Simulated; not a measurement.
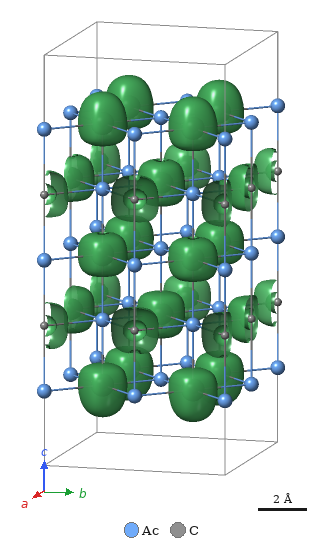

AcC (slab). Isosurface of the electron localisation function at 0.7 (green), seen slightly off an axis. Only the valence region is drawn (cores and ρ < 0.01 e/Å³ removed). Sticks mark near contacts.

Built by placing these elements on a known structure type; changed on purpose from its base cell (repeats removed: -1); not relaxed (largest force 0.5 eV/Å); computed without spin polarisation.

Level of theory: DFT PBE, scalar-relativistic, plane waves, PAW.

Core electrons are frozen (PAW), and the valence fields are smoothed inside the atomic spheres.

Question: What do the ELF domains correspond to?

Answer: At this value the surface marks out five regions wrapped around C (the valence shell of each), counted in one cell of 10 atoms. Counts are for one cell; the picture repeats the cell along the surface. Profiles from the grid: Ac–C (2.82 Å): the ELF peaks at about 0.85 in the valence shell of C, 0.8 Å from its nucleus, and drops to about 0.25 between the two atoms (no shared electron pair shows on this line).

The PBE single point behind this (10 atoms in its input) took 74 s of wall time on 2 threads of Arm Neoverse V2, with a peak memory of 1.7 GiB. The command was `dft run input.yaml --threads 2 --pin off --max-ram 4096MiB --backend cpu --events-out ev --progress --plain --runs-dir out`. The host was shared with other jobs. The program was a development build.
